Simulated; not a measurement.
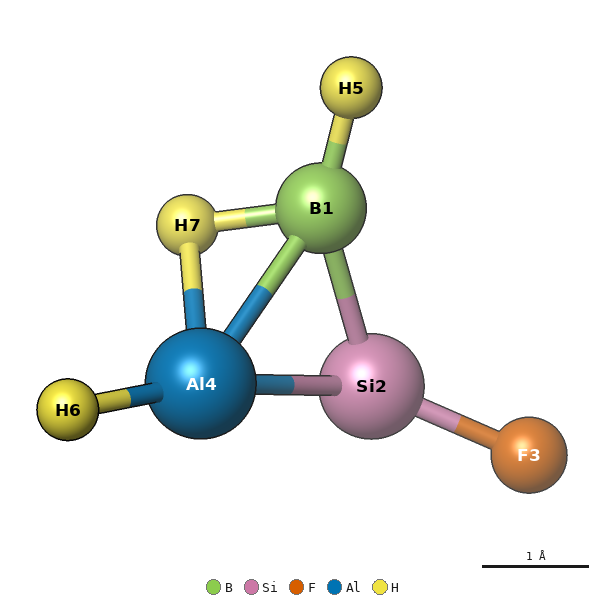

Orthographic view. Distant atoms are faded towards the background colour. The computed structure is the end point of a PBE-D4/def2-SVP optimisation. No frequency run is at hand to confirm it as a minimum.

Give the distance matrix in Å.

| atom | B1 | Si2 | F3 | Al4 | H5 | H6 | H7 |
| --- | --- | --- | --- | --- | --- | --- | --- |
| B1 | 0.00 |  |  |  |  |  |  |
| Si2 | 1.92 | 0.00 |  |  |  |  |  |
| F3 | 3.21 | 1.65 | 0.00 |  |  |  |  |
| Al4 | 2.22 | 2.32 | 3.68 | 0.00 |  |  |  |
| H5 | 1.21 | 3.03 | 4.07 | 3.22 | 0.00 |  |  |
| H6 | 3.60 | 3.90 | 5.21 | 1.60 | 4.38 | 0.00 |  |
| H7 | 1.31 | 2.38 | 3.98 | 1.91 | 2.10 | 2.97 | 0.00 |

The calculation behind this (7 atoms in its input) needed 6 s on 2 threads of Intel Xeon 6975P-C. The host was shared with other jobs. The program was a development build.
